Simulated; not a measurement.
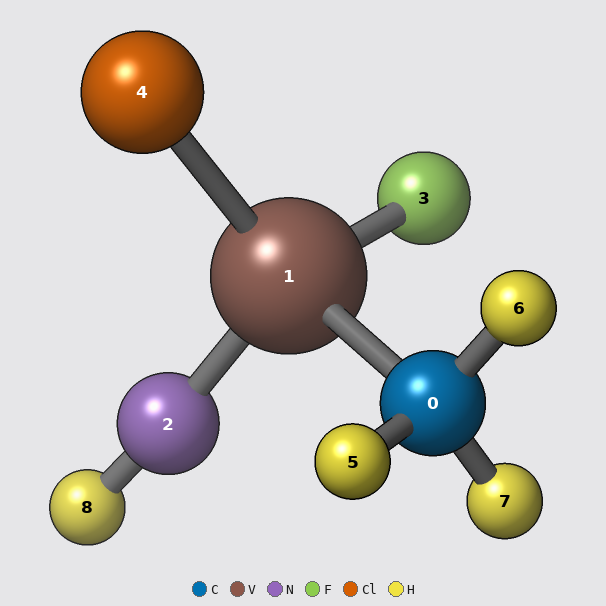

The structure as it stands in the input. Atoms are numbered from 0, in the order of the input.

The calculation was set up as follows.

```yaml
crystal:
  periodic: [false, false, false]
  atoms:
    - {symbol: C, position_ang: [-1.237182, -0.121098, 0.109841]}
    - {symbol: V, position_ang: [0.711748, 0.245041, 0.317828]}
    - {symbol: N, position_ang: [1.321779, -0.527877, -0.939016]}
    - {symbol: F, position_ang: [1.204068, -0.476514, 1.811860]}
    - {symbol: Cl, position_ang: [0.988732, 2.372475, 0.109358]}
    - {symbol: H, position_ang: [-1.585909, 0.261749, -0.849716]}
    - {symbol: H, position_ang: [-1.724833, 0.396875, 0.941672]}
    - {symbol: H, position_ang: [-1.403667, -1.198184, 0.168679]}
    - {symbol: H, position_ang: [1.813763, -0.998666, -1.687506]}
basis:
  gaussian: {orbitals: "6-31G*"}
hamiltonian: {xc: {name: revPBE}}
md: {timestep: 1 fs, n_steps: 30, ensemble: nvt_nose_hoover, temperature: 300, initial_velocities: maxwell_boltzmann, seed: 286}
```

Command:

```sh
dft run in.yaml --threads 4 --pin off --events-out ev --progress --plain --max-ram 10444MiB
```

Result (its end):

```
mean field -43513.85158809 eV, -1599.1045511145 hartree, gradient 1.1e-5 eV, S^2 0.000000; 0 other end points of the search recorded, 0 dependent functions left out
the calculation of the forces begins
reference -43513.85168062 eV, -1599.1045545149 hartree; 33, 33 occupied and 75, 75 virtual orbitals, 1308 factors
1308 factors; their error is unknown
mean field -43513.85158809 eV, -1599.1045511145 hartree, gradient 1.1e-5 eV, S^2 0.000000; 1 other end points of the search recorded, 0 dependent functions left out
the calculation of the forces begins
reference -43513.85168062 eV, -1599.1045545149 hartree; 33, 33 occupied and 75, 75 virtual orbitals, 1308 factors
md step    30: t =    30.00 fs  T =    89.8 K  F+E_penalty+E_count = -43513.85158809 eV  E_kin = 0.081228 eV  conserved = -43513.77443410 eV  (33 SCF iters)
Total energy: -43513.85168062 eV, -1599.1045545149 hartree
Atom 0 at    -1.315770    -0.131021     0.072336 Å, force     0.906890    -1.713798    -2.336736 eV/Å
Atom 1 at     0.708862     0.231765     0.301059 Å, force    -0.372054     0.631484     0.711215 eV/Å
Atom 2 at     1.318250    -0.673570    -0.880907 Å, force    -0.130264     0.291112    -0.300936 eV/Å
Atom 3 at     1.275214    -0.503182     1.775468 Å, force    -0.231992     0.266630    -0.014625 eV/Å
Atom 4 at     0.990383     2.478494     0.144855 Å, force    -0.009137    -0.885184    -0.072191 eV/Å
Atom 5 at    -1.578478     0.015088    -1.061913 Å, force     0.335297    -0.415839     1.837117 eV/Å
Atom 6 at    -1.876413     0.536645     0.664966 Å, force    -0.889900     1.245662     1.091863 eV/Å
Atom 7 at    -1.501387    -1.201014     0.417479 Å, force     0.103859     0.881605    -0.549378 eV/Å
Atom 8 at     1.787944    -1.301191    -1.522969 Å, force     0.287301    -0.301672    -0.366329 eV/Å
Dipole moment:    -0.119028    -0.508934    -0.264310 e Å
```

The run converged.

Timing: the calculation behind this (9 atoms in its input) took 47 s of wall time on 4 threads of Arm Neoverse V1. The host was shared, so the time is rough. The program was a development build.
